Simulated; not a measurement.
## Geometry relaxation, with input and output: SnH$_{4}$SCl$_{2}$O (part 1 of 2)

- system: SnH$_{4}$SCl$_{2}$O
- method: RKS PBE/def2-SVP

The input holds or restrains some coordinates. It belongs to a series of runs on one base structure; here: pulled along the bonds that form and break, towards end A. Figures and captions count atoms from 1; the log counts them from 0 in places.

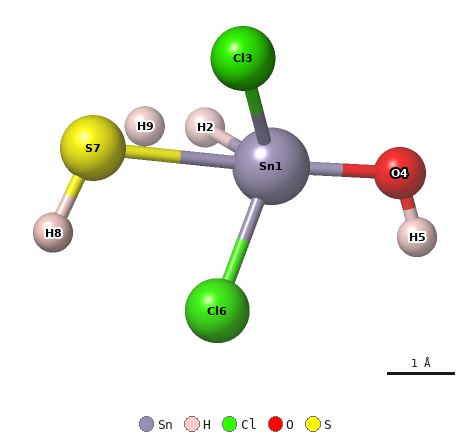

**Figure 1.** The structure as given in the input (ball-and-stick view, seen at a tilt; atoms are numbered from 1 in the order of the input). Sticks mark near contacts.

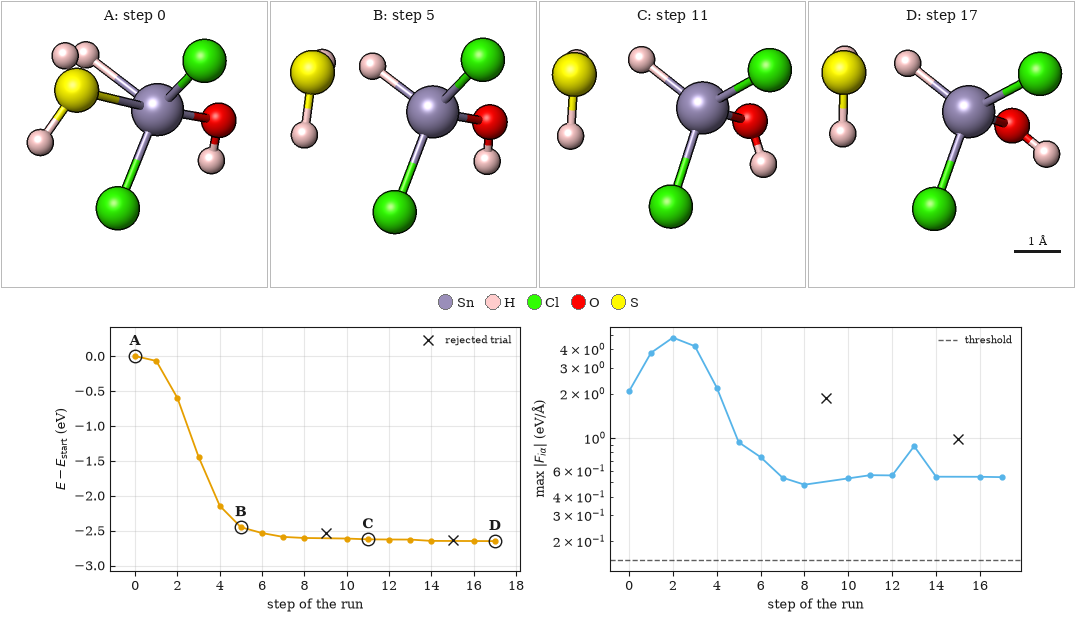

**Figure 2.** Frames of the restrained relaxation (ball-and-stick view, seen at a tilt) above the curves, on which the letters mark them (the first geometry is step 0 here and step 1 in the log).

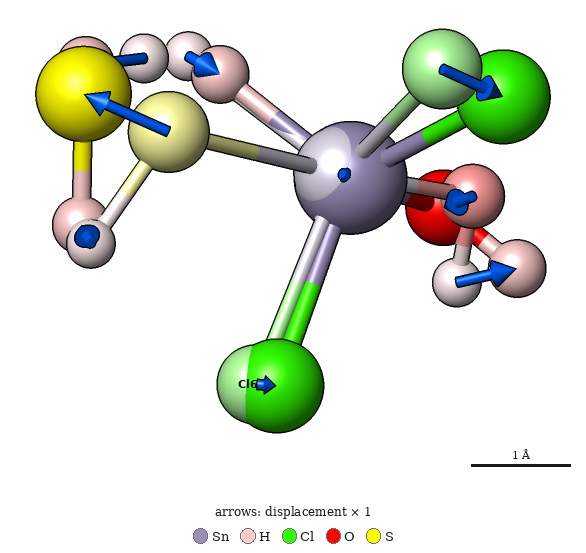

**Figure 3.** Start (faint) and end (solid) with the displacements as blue arrows, at true length (ball-and-stick view, seen at a tilt). The two geometries are laid on each other by the best rigid fit. Over 17 geometry steps the energy falls by 2.650 eV. Largest force component: 2.1 eV/Å at the start, 0.54 eV/Å at the end. The line search rejected the trial steps at points 9, 15 (counted from 0) and went back. The largest move after the best rigid fit is that of S7, 0.96 Å. By element the largest moves are S 0.96 Å, H 0.85 Å, Cl 0.80 Å, O 0.51 Å, Sn 0.13 Å. Among the contacts that change: Sn1–S7 2.740 → 3.642 Å, S7–H9 1.998 → 1.385 Å, Sn1–H2 2.090 → 1.733 Å, Sn1–Cl3 2.410 → 2.358 Å. New bonds form: S7–H9 (2.00 → 1.38 Å). Bonds break: Sn1–S7 (2.74 → 3.64 Å). Among the angles that change: H2–Sn1–Cl3 109.4° → 115.4°, H2–Sn1–O4 109.5° → 106.3°, O4–Sn1–Cl6 109.5° → 107.0°. (Atoms are counted from 1 in the order of the input.)

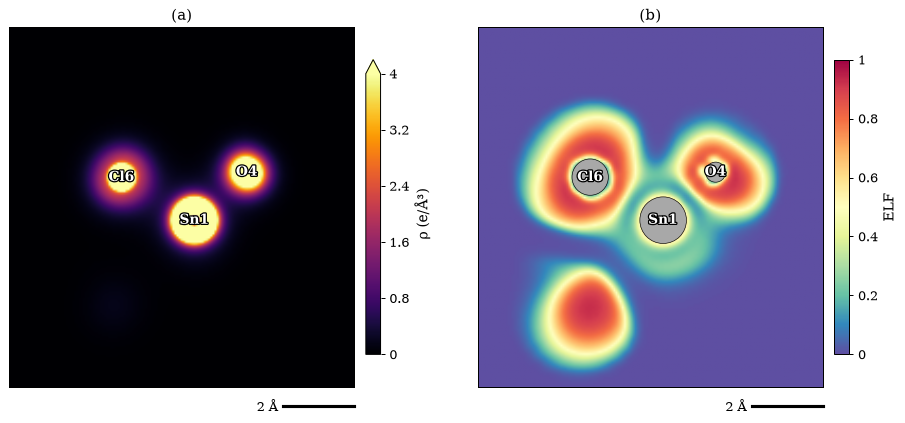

**Figure 4.** (a) electron density; (b) ELF on the plane of atoms O4, Sn1 and Cl6. Grey discs, where drawn, cover atomic cores. The section cuts through Sn, O and Cl sites. Sn–O (1.99 Å): ρ at the midpoint is about 0.71 e/Å³; the ELF peaks at about 0.85 in the valence shell of O, 0.6 Å from its nucleus, and drops to about 0.15 between the two atoms. Sn–Cl (2.38 Å): ρ at the midpoint is about 0.51 e/Å³; the ELF peaks at about 0.80 in the valence shell of Cl, 0.8 Å from its nucleus, and drops to about 0.15 between the two atoms.

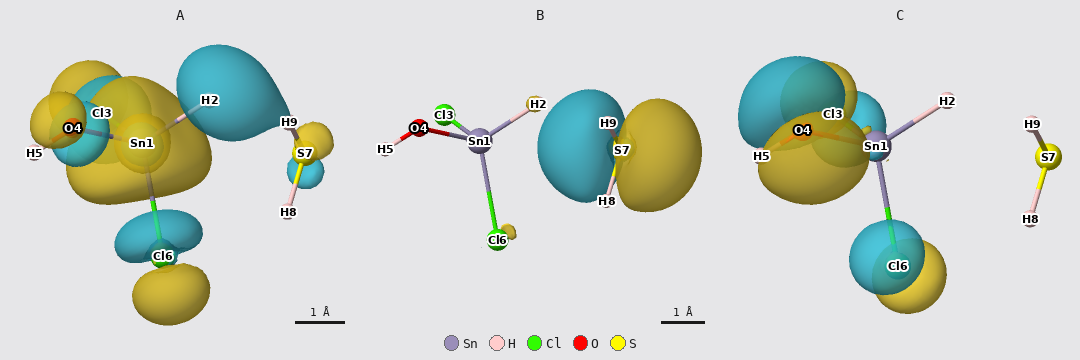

**Figure 5.** Three frontier orbitals at ±0.1 Å⁻³ᐟ² (yellow and cyan are the two phases). C is the HOMO−1 (−7.24 eV). B is the HOMO (−6.32 eV). A is the LUMO (−3.23 eV). It lies mainly on Sn1 (35 %), Cl3 (20 %), Cl6 (15 %), H2 (15 %) and O4 (10 %). The HOMO–LUMO gap is 3.09 eV between the orbital energies.

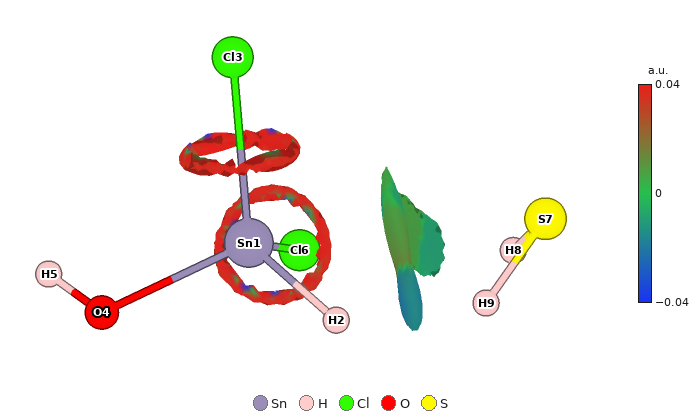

**Figure 6.** Non-covalent interaction (NCI) plot: the surface where the reduced density gradient is 0.5, for densities under 0.05 a.u., coloured by sign(λ₂)ρ; seen from the side.

These pictures come from the run below.

**The input**
```yaml
crystal:
  periodic: [false, false, false]
  atoms:
    - { symbol: Sn, position_ang: [0.0, 0.0, 0.0] }
    - { symbol: H, position_ang: [0.0, 0.0, 2.09] }
    - { symbol: Cl, position_ang: [2.2726, 0.0, -0.8025] }
    - { symbol: O, position_ang: [-0.9232, 1.5994, -0.6527] }
    - { symbol: H, position_ang: [-1.881, 1.3686, -0.8751] }
    - { symbol: Cl, position_ang: [-1.1351, -1.9666, -0.8025] }
    - { symbol: S, position_ang: [1.4301, -2.1716, 0.864] }
    - { symbol: H, position_ang: [0.645, -3.3249, 0.7468] }
    - { symbol: H, position_ang: [0.5672, -0.8614, 2.1012] }
basis:
  gaussian: { orbitals: def2-SVP }
hamiltonian:
  xc: pbe
relax:
  f_tol: 0.15
  max_steps: 25
  restrain:
    - { distance: [0, 6], at: 3.64, k: 30.0 }
    - { distance: [8, 1], at: 1.86, k: 30.0 }
    - { distance: [0, 1], at: 1.74, k: 30.0 }
    - { distance: [8, 6], at: 1.4, k: 30.0 }
output:
  orbitals: {}
```

Command:
```bash
dft run input.yaml --threads 2 --pin off --max-ram 3072MiB --backend cpu --events-out ev --progress --plain --runs-dir out
```

**The program's output**
```
The last accepted step is kept in [file] (removed where the run ends without a failure and the disk answers)
Engine: dft, x86_64-unknown-linux-gnu
Functional definition: PBE
  parameter kappa = 0.804
  parameter beta = 0.06672455060314922
  exchange = pbe_x(kappa = kappa, mu = beta*pi^2/3)
  correlation = pbe_c(beta = beta)
1261 factors; their error is unknown
mean field evaluation 1: about -43786.2357 eV, gradient 6.0e1 eV
mean field evaluation 2: about -43690.4638 eV, gradient 1.8e2 eV
mean field evaluation 4: about -43789.6723 eV, gradient 3.3e1 eV
mean field evaluation 8: about -43793.7909 eV, gradient 9.5e-1 eV
mean field evaluation 16: about -43793.7470 eV, gradient 2.0e-3 eV
mean field evaluation 32: about -43788.7515 eV, gradient 3.5e1 eV
mean field -43793.74695517 eV, -1609.3905161346 hartree, gradient 4.0e-5 eV, S^2 0.000000; 2 other end points of the search recorded, 0 dependent functions left out
the calculation of the forces begins
reference -43793.74699360 eV, -1609.3905175468 hartree; 42, 42 occupied and 72, 72 virtual orbitals, 1261 factors
relax step   1: F+E_penalty+E_count = -43793.74695517 eV  Δ(F+E_penalty+E_count) = +0.000e0 eV  max|allowed force component| = 2.075e0 eV/Å  E_restraint = 29.64925728 eV  max|allowed force component, restraints' pulls added| = 3.251e1 eV/Å  Δτ_max = 0.0000 Å  (70 SCF iters, accepted)
  distance Sn 0 - S 6 = 2.7400 Å
  distance H 8 - H 1 = 1.0314 Å
  distance Sn 0 - H 1 = 2.0900 Å
  distance H 8 - S 6 = 1.9980 Å
these checks for a lower state are left out or cut short: starts, cluster_reference, orbital_swaps, neighbouring_geometries, increment
1261 factors; their error is unknown
mean field -43793.81582925 eV, -1609.3930472104 hartree, gradient 2.6e-5 eV, S^2 0.000000; 0 other end points of the search recorded, 0 dependent functions left out
[... from here on the field's lines of each further geometry are left out, up to the last ...]
relax step   2: F+E_penalty+E_count = -43793.81582925 eV  Δ(F+E_penalty+E_count) = -6.887e-2 eV  max|allowed force component| = 3.781e0 eV/Å  E_restraint = 14.89889887 eV  max|allowed force component, restraints' pulls added| = 2.355e1 eV/Å  Δτ_max = 0.1946 Å  (37 SCF iters, accepted)
relax step   3: F+E_penalty+E_count = -43794.34713297 eV  Δ(F+E_penalty+E_count) = -5.313e-1 eV  max|allowed force component| = 4.795e0 eV/Å  E_restraint = 5.91291226 eV  max|allowed force component, restraints' pulls added| = 1.377e1 eV/Å  Δτ_max = 0.1933 Å  (34 SCF iters, accepted)
relax step   4: F+E_penalty+E_count = -43795.18968170 eV  Δ(F+E_penalty+E_count) = -8.425e-1 eV  max|allowed force component| = 4.195e0 eV/Å  E_restraint = 1.21957789 eV  max|allowed force component, restraints' pulls added| = 4.847e0 eV/Å  Δτ_max = 0.1949 Å  (34 SCF iters, accepted)
relax step   5: F+E_penalty+E_count = -43795.89128501 eV  Δ(F+E_penalty+E_count) = -7.016e-1 eV  max|allowed force component| = 2.197e0 eV/Å  E_restraint = 0.13907588 eV  max|allowed force component, restraints' pulls added| = 1.677e0 eV/Å  Δτ_max = 0.1948 Å  (30 SCF iters, accepted)
relax step   6: F+E_penalty+E_count = -43796.19835156 eV  Δ(F+E_penalty+E_count) = -3.071e-1 eV  max|allowed force component| = 9.364e-1 eV/Å  E_restraint = 0.02677753 eV  max|allowed force component, restraints' pulls added| = 6.790e-1 eV/Å  Δτ_max = 0.1998 Å  (31 SCF iters, accepted)
relax step   7: F+E_penalty+E_count = -43796.28201451 eV  Δ(F+E_penalty+E_count) = -8.366e-2 eV  max|allowed force component| = 7.425e-1 eV/Å  E_restraint = 0.00652505 eV  max|allowed force component, restraints' pulls added| = 4.087e-1 eV/Å  Δτ_max = 0.1993 Å  (29 SCF iters, accepted)
relax step   8: F+E_penalty+E_count = -43796.33700611 eV  Δ(F+E_penalty+E_count) = -5.499e-2 eV  max|allowed force component| = 5.389e-1 eV/Å  E_restraint = 0.00495876 eV  max|allowed force component, restraints' pulls added| = 1.883e-1 eV/Å  Δτ_max = 0.1997 Å  (30 SCF iters, accepted)
relax step   9: F+E_penalty+E_count = -43796.35243286 eV  Δ(F+E_penalty+E_count) = -1.543e-2 eV  max|allowed force component| = 4.831e-1 eV/Å  E_restraint = 0.00538399 eV  max|allowed force component, restraints' pulls added| = 1.331e-1 eV/Å  Δτ_max = 0.1673 Å  (29 SCF iters, accepted)
relax step  10: F+E_penalty+E_count = -43796.28717781 eV  Δ(F+E_penalty+E_count) = +6.526e-2 eV  max|allowed force component| = 1.876e0 eV/Å  E_restraint = 0.01512656 eV  max|allowed force component, restraints' pulls added| = 1.876e0 eV/Å  Δτ_max = 0.1820 Å  (31 SCF iters, rejected (line search))
relax step  11: F+E_penalty+E_count = -43796.36059148 eV  Δ(F+E_penalty+E_count) = -8.159e-3 eV  max|allowed force component| = 5.330e-1 eV/Å  E_restraint = 0.00425062 eV  max|allowed force component, restraints' pulls added| = 5.079e-1 eV/Å  Δτ_max = 0.0872 Å  (29 SCF iters, accepted)
relax step  12: F+E_penalty+E_count = -43796.37209723 eV  Δ(F+E_penalty+E_count) = -1.151e-2 eV  max|allowed force component| = 5.603e-1 eV/Å  E_restraint = 0.00465190 eV  max|allowed force component, restraints' pulls added| = 2.238e-1 eV/Å  Δτ_max = 0.1000 Å  (29 SCF iters, accepted)
relax step  13: F+E_penalty+E_count = -43796.37430597 eV  Δ(F+E_penalty+E_count) = -2.209e-3 eV  max|allowed force component| = 5.583e-1 eV/Å  E_restraint = 0.00478931 eV  max|allowed force component, restraints' pulls added| = 1.883e-1 eV/Å  Δτ_max = 0.0166 Å  (29 SCF iters, accepted)
relax step  14: F+E_penalty+E_count = -43796.37524316 eV  Δ(F+E_penalty+E_count) = -9.372e-4 eV  max|allowed force component| = 8.810e-1 eV/Å  E_restraint = 0.00508506 eV  max|allowed force component, restraints' pulls added| = 8.810e-1 eV/Å  Δτ_max = 0.1427 Å  (29 SCF iters, accepted)
relax step  15: F+E_penalty+E_count = -43796.39431539 eV  Δ(F+E_penalty+E_count) = -1.907e-2 eV  max|allowed force component| = 5.470e-1 eV/Å  E_restraint = 0.00524622 eV  max|allowed force component, restraints' pulls added| = 4.555e-2 eV/Å  Δτ_max = 0.1392 Å  (29 SCF iters, accepted)
relax step  16: F+E_penalty+E_count = -43796.38592328 eV  Δ(F+E_penalty+E_count) = +8.392e-3 eV  max|allowed force component| = 9.868e-1 eV/Å  E_restraint = 0.00591623 eV  max|allowed force component, restraints' pulls added| = 9.868e-1 eV/Å  Δτ_max = 0.1605 Å  (29 SCF iters, rejected (line search))
relax step  17: F+E_penalty+E_count = -43796.39622222 eV  Δ(F+E_penalty+E_count) = -1.907e-3 eV  max|allowed force component| = 5.463e-1 eV/Å  E_restraint = 0.00515073 eV  max|allowed force component, restraints' pulls added| = 2.377e-1 eV/Å  Δτ_max = 0.0796 Å  (28 SCF iters, accepted)
the calculation of the forces begins
reference -43796.39746022 eV, -1609.4879203986 hartree; 42, 42 occupied and 72, 72 virtual orbitals, 1261 factors
relax step  18: F+E_penalty+E_count = -43796.39742165 eV  Δ(F+E_penalty+E_count) = -1.199e-3 eV  max|allowed force component| = 5.433e-1 eV/Å  E_restraint = 0.00536801 eV  max|allowed force component, restraints' pulls added| = 1.328e-1 eV/Å  Δτ_max = 0.0518 Å  (27 SCF iters, accepted)
  distance Sn 0 - S 6 = 3.6424 Å
  distance H 8 - H 1 = 1.8687 Å
  distance Sn 0 - H 1 = 1.7332 Å
  distance H 8 - S 6 = 1.3848 Å
1261 factors; their error is unknown
mean field evaluation 160: about -43795.3608 eV, gradient 2.0e1 eV
mean field -43796.39742165 eV, -1609.4879189813 hartree, gradient 1.6e-5 eV, S^2 0.000000; 1 other end points of the search recorded, 0 dependent functions left out
the calculation of the forces begins
reference -43796.39746022 eV, -1609.4879203986 hartree; 42, 42 occupied and 72, 72 virtual orbitals, 1261 factors
Total energy: -43796.39746022 eV, -1609.4879203986 hartree
Atom 0 at    -0.079911     0.091685    -0.055279 Å, force    -0.006574     0.033478     0.174580 eV/Å
Atom 1 at     0.153114    -0.055716     1.655836 Å, force    -0.133968     0.236077    -0.286730 eV/Å
Atom 2 at     1.868945     0.529663    -1.308672 Å, force    -0.005139     0.001693    -0.004202 eV/Å
Atom 3 at    -1.351176     1.605904    -0.317084 Å, force    -0.017925     0.017989    -0.132792 eV/Å
Atom 4 at    -1.552810     1.722751    -1.269834 Å, force     0.024903    -0.009929     0.127744 eV/Å
Atom 5 at    -1.112030    -1.845963    -0.962739 Å, force     0.006050    -0.004170     0.005666 eV/Å
Atom 6 at     1.638130    -2.632978     1.645284 Å, force    -0.211614     0.270672     0.239736 eV/Å
Atom 7 at     0.532812    -3.109679     1.005308 Å, force    -0.003516    -0.002461    -0.001889 eV/Å
Atom 8 at     0.878526    -1.662166     2.276380 Å, force     0.347784    -0.543350    -0.122114 eV/Å
Dipole moment:    -0.200559     0.078513     0.145197 e Å
```

Time and hardware: the PBE/def2-SVP relaxation behind this (9 atoms in its input) took 35 s of wall time on 2 threads of Intel Xeon 6975P-C (Granite Rapids), with a peak memory of 0.19 GiB. The host was shared, so the time is rough. The program was a development build.
